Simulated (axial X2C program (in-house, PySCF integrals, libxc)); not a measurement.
# Relativistic diatomic calculation for SnMn

SnMn, single determinant with M_S = 7/2 and |Λ| = 0. Computed at this level: M06, spin-free X2C-1e, Sn dyall-cv3z, Mn dyall-cv3z (cores contracted) (axial X2C program (in-house, PySCF integrals, libxc)).

Output:
```
spin-free X2C-1e  M06
basis functions 237  fitting functions 1248  grid points 5803
iter        total energy     max residual
   1      -7335.233138495     1.78e-01
   2      -7335.238727115     3.15e-02
   3      -7335.245220941     6.41e-02
   4      -7335.247892425     5.54e-03
   5      -7335.248208518     8.34e-03
   6      -7335.248378327     2.29e-03
   7      -7335.248407628     1.72e-03
   8      -7335.248415199     2.60e-04
   9      -7335.248416607     3.00e-04
  10      -7335.248416790     4.59e-05
  11      -7335.248416805     2.18e-05
  12      -7335.248416810     1.22e-05
converged
one-electron -10565.91101778  Coulomb 3210.52254768  exact exchange -58.15646798  xc functional -161.28026744  nuclear repulsion 239.57678872
```

The points of the curve:

```
R (Å)   E (hartree)  dipole (D; origin at the first atom, positive when the second is positive)  highest filled (eV)  lowest empty (eV)
2.595  −7335.244886                                                                        1.85                −4.55              −3.12
2.678  −7335.247396                                                                        1.90                −4.51              −3.04
2.761  −7335.248417                                                                        1.95                −4.47              −2.96
2.858  −7335.248279                                                                        1.99                −4.43              −2.92
2.954  −7335.247177                                                                        2.03                −4.40              −2.92
```

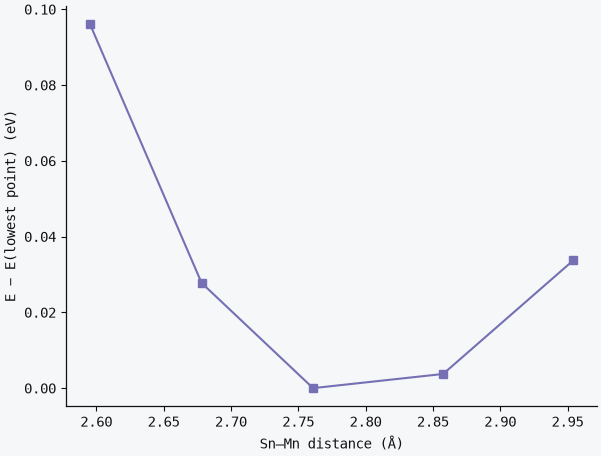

Fig. 1: Energy at 5 bond lengths, for one set of occupations held fixed; the line joins the points. A polynomial of degree 3 through 5 points gives rₑ = 2.797 Å, ωₑ = 161.9 cm⁻¹ and Bₑ = 0.05721 cm⁻¹. The minimum lies 0.76 eV below Sn + Mn, each computed as one determinant at the same level.

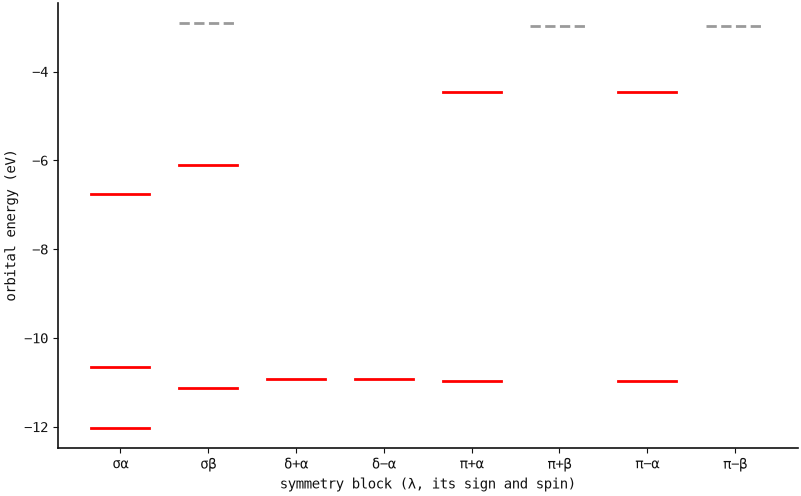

Fig. 2: Orbital energies near the frontier at 2.76 Å, filled (solid) and empty (dashed); a label such as π−α means λ = −1 and α spin. The highest filled orbital (π+α; 80 % Sn p, 17 % Mn p) lies at −4.47 eV, the lowest empty one (π−β; 53 % Sn p, 38 % Mn d) at −2.96 eV.

Input:
```
{"zs": [50, 25], "q": 0, "bas": ["dyall-cv3z", "dyall-cv3z"], "levels": ["PBE0", "HF", "M06"], "cc": true, "r0": 2.59, "thr": -1.0, "nmax": 90, "npts": 10, "nst": 2, "ntry": 6}
```

The line is the task of a batch: nuclear charges, charge, bases, the levels to run, a first guess of the distance and further settings. This report covers M06 without spin-orbit coupling. The log is that of the reference distance 2.761 Å.

Launched within a batch (the task file carries these settings):
```bash
python <driver script> task.json out
```

Summary:

```
                    quantity                                                                 value
                     outcome                                                             converged
              bond length rₑ                                                               2.797 Å
                          ωₑ                                                            161.9 cm⁻¹
       energy at the minimum                                                   −7335.24851 hartree
   depth below the fragments                                                               0.76 eV
largest ⟨S²⟩ along the curve                                                                 15.76
                    hardware  1 thread of Arm Neoverse N1, 16 GiB of memory available, shared host
                   wall time                                                                  15 s
                 peak memory                                                              0.79 GiB
```

Notes:

To bear in mind: 5 of the 10 points asked for were kept.
